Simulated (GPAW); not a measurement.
# Cl/Co(0001): dipole along the normal against field, fitted and tested on a withheld row

System: Cl/Co(0001), 4 Co and 1 Cl in the cell. Cell as run: a = 2.510, b = 2.510, c = 26.012 Å, angles 90.0, 90.0, 60.0°, 5 atoms. From the study “Cl/Co(0001) in an electric field”.

Method: GPAW, PAW setups; slab in vacuum, relaxation; induced dipole against applied field (GPAW 26.7.0). Settings shared by all rows: cutoff 400 eV. One magnetic start was tried; another order may lie lower. The in-plane lattice was kept as typed, which isn't the functional's own and leaves some strain; spin-orbit coupling and temperature are left out.

The table, with one value held back:

| field (V/Å) | dipole along the normal (e·Å) |
| --- | --- |
| -0.2 | ? |
| -0.1 | -0.0156 |
| -0.05 | 0.0008 |
| 0 | 0.0173 |
| 0.05 | 0.0336 |
| 0.1 | 0.0500 |
| 0.2 | 0.0828 |
| 0.3 | 0.1156 |

Q: Choose a law, fit it, and give the withheld dipole along the normal (field = -0.2 V/Å).

**Law.** In a weak field the induced dipole is proportional to the field, so the points should lie on a straight line whose intercept is the permanent dipole. In symbols, p = c0 + c1 F, with dipole along the normal in e·Å.

**Fit.** Least squares on 7 rows: the means are 0.0714286 for F and 0.0406429 for the value; the sums about the means are Sxx = 0.119286 and Sxy = 0.0391186. So c1 = Sxy/Sxx = 0.32794 and c0 = 0.0406429 − c1 × 0.0714286 = 0.017219.

| field (V/Å) | computed | fit | computed − fit |
| --- | --- | --- | --- |
| -0.1 | -0.0156 | -0.01558 | -0.00002 |
| -0.05 | 0.0008 | 0.00082 | -0.00002 |
| 0 | 0.0173 | 0.01722 | 0.00008 |
| 0.05 | 0.0336 | 0.03362 | -0.00002 |
| 0.1 | 0.0500 | 0.05001 | -0.00001 |
| 0.2 | 0.0828 | 0.08281 | -0.00001 |
| 0.3 | 0.1156 | 0.11560 | 0.00000 |

The slope, 0.328 e Å²/V, is the response of the cell; times 14.40 eV Å it is a polarisability volume α of 4.72 Å³. Over the cell's area of 5.456 Å², 4πα/A = 10.9 Å, which in a slab model is d (1 − 1/ε).

**Prediction.** At field = -0.2 V/Å the law predicts -0.04837 e·Å. The computed value is -0.0483 e·Å, within one unit of its last digit of the prediction. The row lies beyond the fitted rows, so this is an extrapolation. The miss is of the size of the rounding of the printed values.

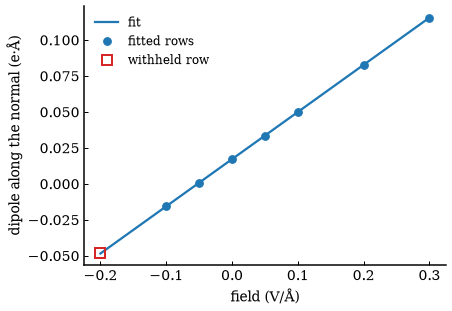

The rows, the fitted law and the withheld row.

Measured cost of this study's runs, whether or not they are used above (GPAW, whole script, PBE, spin-polarised, Co4Cl, 5 atoms, k-mesh 14×14, cutoff 400 eV): 8 runs, 3.6 to 20 min each, on 1 thread of Arm Neoverse V2, shared host.

[Hosts, paths, dates, database ids (printed as entryN), source tags and the programs' standing remarks are cut or masked in the printed files.]
